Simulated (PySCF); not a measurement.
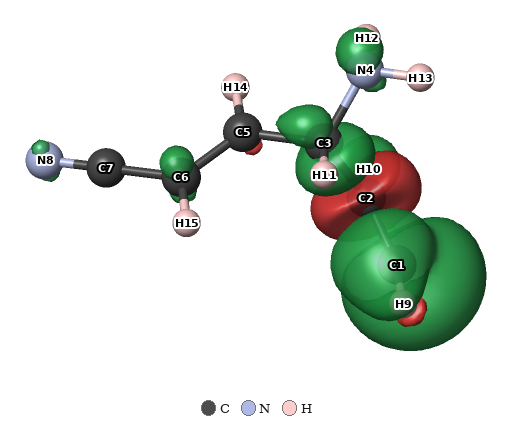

Figure 1: C₆H₇N₂ (doublet). Isosurfaces of the spin density (α minus β) at +0.015 (green) and −0.015 e/Å³ (red), seen across its widest extent.

Geometry: GFN2-xTB.

Theory: PySCF 2.14.0, density-fitted response routines, UKS B3LYP, pcH-1 on C H N, non-relativistic, mean-field spin-orbit, GIAO.

```tsv
atom	x (Å)	y (Å)	z (Å)
C	-1.8510	1.7225	-0.5844
C	-1.4085	0.5240	-0.5777
C	-0.5057	-0.0956	0.5810
N	-1.1761	-1.1801	1.2270
C	0.7387	-0.5175	-0.0937
C	1.8414	0.2385	-0.1753
C	2.9756	-0.1696	-0.8939
N	3.9054	-0.5011	-1.4808
H	-1.7825	2.6051	0.0070
H	-1.6323	-0.2100	-1.3376
H	-0.3208	0.6930	1.3140
H	-1.3767	-1.9431	0.5911
H	-2.0266	-0.8865	1.6894
H	0.7043	-1.4732	-0.6015
H	1.9104	1.2015	0.3135
```

**Which atoms carry the spin?**

The unpaired spin (1 electron) lies mostly on C1 (about 0.8), in electrons by Hirshfeld's partition.

The PySCF run behind this (15 atoms in its input) needed 66 s of wall time on one thread of Arm Neoverse V2, with a peak memory of 0.97 GiB. The host was shared, so the time is rough.
